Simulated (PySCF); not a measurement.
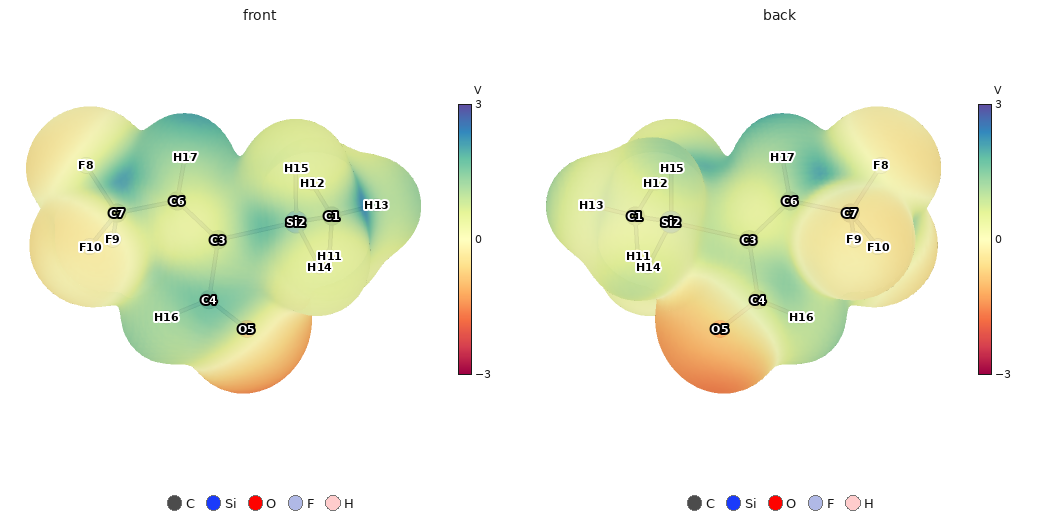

C₅H₇F₃OSi (SMILES C[SiH2]/C(C=O)=C/C(F)(F)F). The electrostatic potential painted on the density surface at 0.004 e/bohr³, seen from the front and from behind; the colour scale runs from red (negative) to blue (positive).

Geometry: GFN2-xTB.

Computed with PBE0/pcSseg-1, SCF density, gas phase, non-relativistic in PySCF.

```
atom    x (Å)    y (Å)    z (Å)
   C  -2.6067  -0.2573  -0.4275
  Si  -1.4358  -0.1727   1.0601
   C   0.3119   0.1935   0.3765
   C   0.5000   1.6046   0.0190
   O  -0.4364   2.3275  -0.2054
   C   1.2183  -0.7480   0.1287
   C   2.5330  -0.4974  -0.5503
   F   3.1843  -1.6397  -0.8076
   F   2.4053   0.1413  -1.7274
   F   3.3683   0.2550   0.1933
   H  -2.6269   0.6921  -0.9553
   H  -2.3000  -1.0251  -1.1340
   H  -3.6197  -0.4845  -0.1087
   H  -1.7668   0.8909   2.0051
   H  -1.3240  -1.4690   1.7404
   H   1.5366   1.9847  -0.0006
   H   1.0515  -1.7838   0.3837
```

Which sites attract a positive test charge, and which a negative one?

Answer. A positive charge is drawn to the negative regions and a negative charge to the positive ones. The most negative region (about −1.5 V, or −35 kcal/mol for a unit charge) lies over O5, the most positive (about +2.1 V, or +48 kcal/mol for a unit charge) over Si2, C6 and C7. O5 is a likely acceptor of a hydrogen bond.

How polar is the molecule by this calculation?

Answer. Its dipole moment is 2.38 D.

Cost: the PBE0/pcSseg-1 NMR shielding run behind this (17 atoms in its input) took 88 s on one thread of Arm Neoverse N1, with a peak memory of 0.95 GiB. The host was shared with other jobs.
